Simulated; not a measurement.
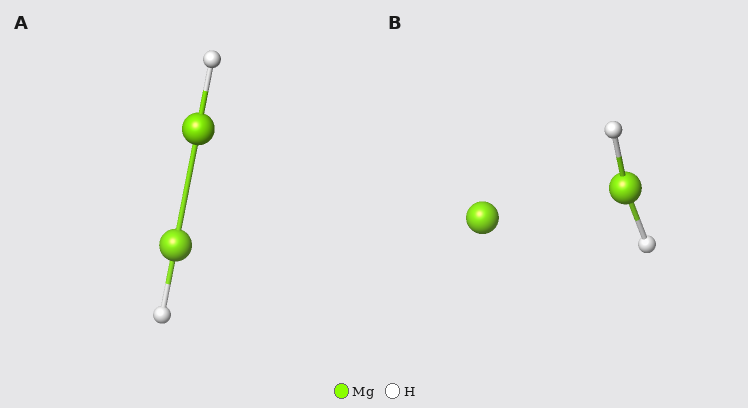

2 stationary structures of one formula. Geometries: PBE0-D4/def2-TZVP. Electronic energies: RHF-CCSD(T) (frozen core)/def2-TZVPP, without zero-point energy. No frequency run is at hand to confirm each as a minimum.

Question: Which is lowest in energy, and by how much?

Answer: A is lowest (D∞h); B lies 0.086 eV above it (C2v).

Give E(B) − E(A) in eV at these levels too: PBE-D4/def2-TZVPP; PBE0-D4/def2-TZVPP; RHF-CCSD(T) (frozen core)/def2-TZVPP; B3LYP-D4/def2-TZVPP; ωB97M-V/def2-TZVPP; PBE0-D4/def2-TZVP; r2SCAN-D4/def2-TZVPP.

| level | E(B) − E(A) (eV) |
| --- | --- |
| PBE-D4/def2-TZVPP | +0.093 |
| PBE0-D4/def2-TZVPP | +0.148 |
| RHF-CCSD(T) (frozen core)/def2-TZVPP | +0.086 |
| B3LYP-D4/def2-TZVPP | +0.012 |
| ωB97M-V/def2-TZVPP | −0.071 |
| PBE0-D4/def2-TZVP | +0.147 |
| r2SCAN-D4/def2-TZVPP | +0.217 |

Timing: 14 timed runs behind this (inputs of 4 atoms) needed 0.6 to 8.5 s of wall time each (median 1.8 s), on 2 threads of Arm Neoverse V1. The hosts were shared, so the times are rough. The program was a development build.
